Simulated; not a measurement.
Input file:

```
crystal:
  periodic: [false, false, false]
  atoms:
    - { symbol: Si, position_ang: [0.0, 0.0, 0.0] }
    - { symbol: O, position_ang: [0.0, 0.0, 2.03] }
    - { symbol: H, position_ang: [-0.9095, -0.2814, 2.3671] }
    - { symbol: H, position_ang: [1.3768, 0.0, -0.4862] }
    - { symbol: H, position_ang: [-0.6877, 1.1914, -0.4862] }
    - { symbol: H, position_ang: [-0.6877, -1.1914, -0.4862] }
    - { symbol: "N", position_ang: [1.1065, -1.6802, 0.6685] }
    - { symbol: H, position_ang: [0.6674, -2.6449, 0.6516] }
    - { symbol: H, position_ang: [2.0989, -1.5558, 1.0196] }
    - { symbol: H, position_ang: [0.6843, -1.0392, 1.7311] }
basis:
  gaussian: { orbitals: "6-31G*" }
hamiltonian:
  xc: pbe0
relax:
  f_tol: 0.15
  max_steps: 25
  restrain:
    - { distance: [0, 6], at: 3.02, k: 30.0 }
    - { distance: [9, 1], at: 2.21, k: 30.0 }
    - { distance: [0, 1], at: 1.68, k: 30.0 }
    - { distance: [9, 6], at: 1.06, k: 30.0 }
output:
  orbitals: {}
```

Run with:

```sh
dft run input.yaml --threads 1 --pin off --max-ram 2048MiB --backend cpu --events-out ev --progress --plain --runs-dir out
```

The fields are those of the run's last geometry, not of the input's.

Not at a stationary point (largest force 0.8 eV/Å).

Level of theory: RKS PBE0/6-31G* in the program.

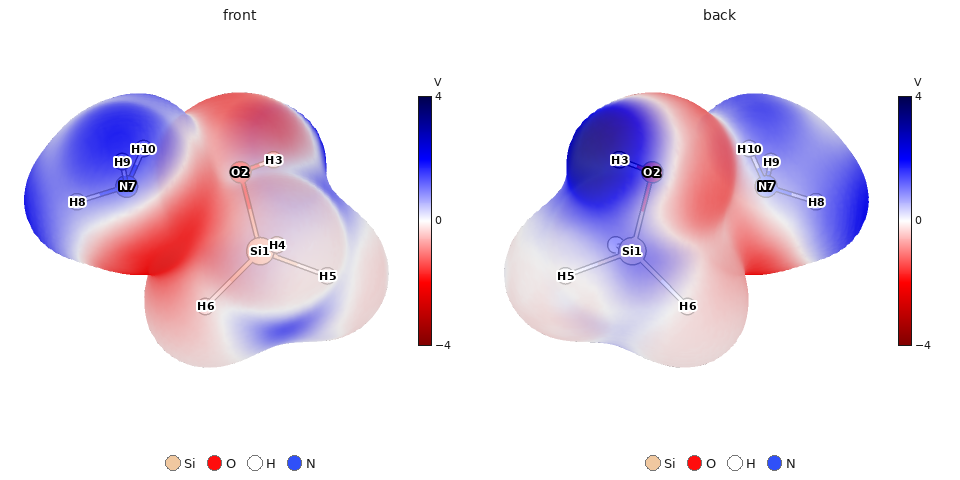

H4OSi···NH3. The electrostatic potential painted on the density surface at 0.004 e/bohr³, seen from the front and from behind; red is negative and blue positive.

> Which sites attract a positive test charge, and which a negative one?

A positive charge is drawn to the negative regions and a negative charge to the positive ones. The most negative region (about −2.1 V, or −48 kcal/mol for a unit charge) lies over N7, the most positive (about +3.2 V, or +74 kcal/mol for a unit charge) over H3. N7 is a likely acceptor of a hydrogen bond.

Run time: the PBE0/6-31G* relaxation behind this (10 atoms in its input) needed 32 s of wall time on one thread of Arm Neoverse V2, with a peak memory of 0.13 GiB. The host was shared, and the program was a development build.
